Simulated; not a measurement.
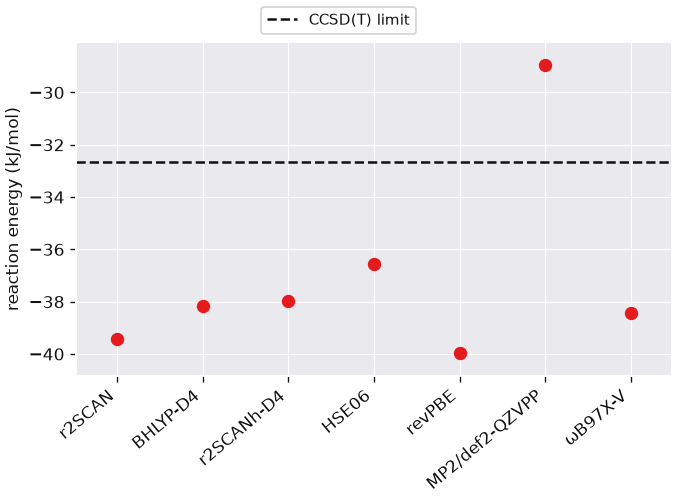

Electronic reaction energy of CH₅ClOSn ([CH3][SnH]([OH])[Cl]) + HF (F) → CH₄ClFSn ([CH3][SnH]([F])[Cl]) + H₂O (O) (SMILES in brackets) at several levels (functionals in def2-TZVPP unless a basis is named), isolated molecules at PBE0-D4 triple-zeta geometries, minima by their frequencies, no zero-point or thermal terms. The line is frozen-core CCSD(T) at the basis limit (MP2 extrapolated from triple and quadruple zeta, plus CCSD(T) less MP2 in a smaller set). No dispersion term is added to r2SCAN, HSE06 and revPBE. The distance of MP2/def2-QZVPP to the limit includes basis error. Core potentials past Kr.

### What do zero-point energy and temperature add?

Zero-point change 2.5 kJ/mol; at 298.15 K and 1 bar the CCSD(T) limit plus thermal terms gives an enthalpy of reaction of −30.8 and a free energy of −31.3 kJ/mol (harmonic PBE0-D4 modes, ideal gas).

### What range do the values span, the line included?

From −40.0 kJ/mol (revPBE) to −28.9 kJ/mol (MP2/def2-QZVPP).

Known limits of this run: outer-core shells are correlated without core-valence functions, which makes the correlated values less sure; spin-orbit coupling is left out, and with Sn it can shift these values.
